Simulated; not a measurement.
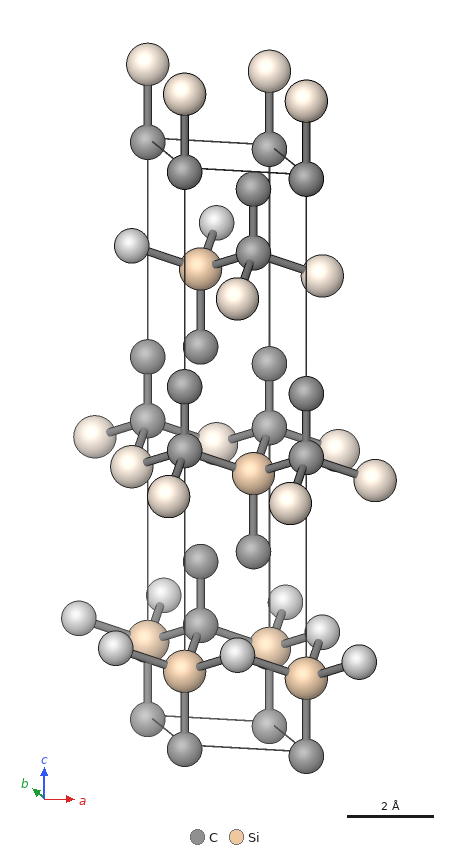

Drawn in the ball-and-stick manner and seen slightly off an axis. The lines enclose the conventional unit cell; boundary atoms appear with their images. Bonds that leave the box are completed with the atoms at their other ends, in fainter colours.

SiC₃, space group R3m (No. 160), a = 2.934 Å, b = 2.934 Å, c = 14.010 Å, α = 90.00°, β = 90.00°, γ = 120.00°. The cell started as a structure type filled with these elements by a generator (whether the compound takes this form wasn't checked). The cell was then strained or its atoms displaced on purpose. The program was used for an electronic-structure calculation on it.

This one geometry was computed with an electronic-structure code (DFT, plane waves, PAW) at three levels of theory: HSE06, r2SCAN and PBE. It was relaxed with r2SCAN and then strained.

Q: Which level gives the highest pressure at this volume, and what does that say about its equilibrium volume?

A: Highest: PBE (-12.5 GPa), which points to the largest equilibrium volume. Lowest, with the smallest volume: HSE06 (-19.2 GPa). Levels within 0.5 GPa of each other can't be told apart.

Q: How does the band gap change with the level of theory?

A: PBE: a gap of 1.83 eV, indirect; r2SCAN: a gap of 2.07 eV, indirect; HSE06: a gap of 2.76 eV, indirect.

Q: Collect the results in a table.

A:
| level | cutoff (eV) | k-mesh of the run's cell | gap (eV) | pressure (GPa) |
| --- | --- | --- | --- | --- |
| HSE06 | 420 | 8×8×8 | 2.76 | -19.2 |
| r2SCAN | 500 | 10×10×10 | 2.07 | -15.9 |
| PBE | 420 | 10×10×10 | 1.83 | -12.5 |

Gaps are taken on the k-mesh, the band path or extra points of each run.

Wall-clock times with 4 atoms in the input: PBE single point, 2 s; r2SCAN single point, 4.4 s; HSE06 single point, 90 s. They ran on 4 threads (processor not recorded). This isn't a like-for-like benchmark. The program was a development build.
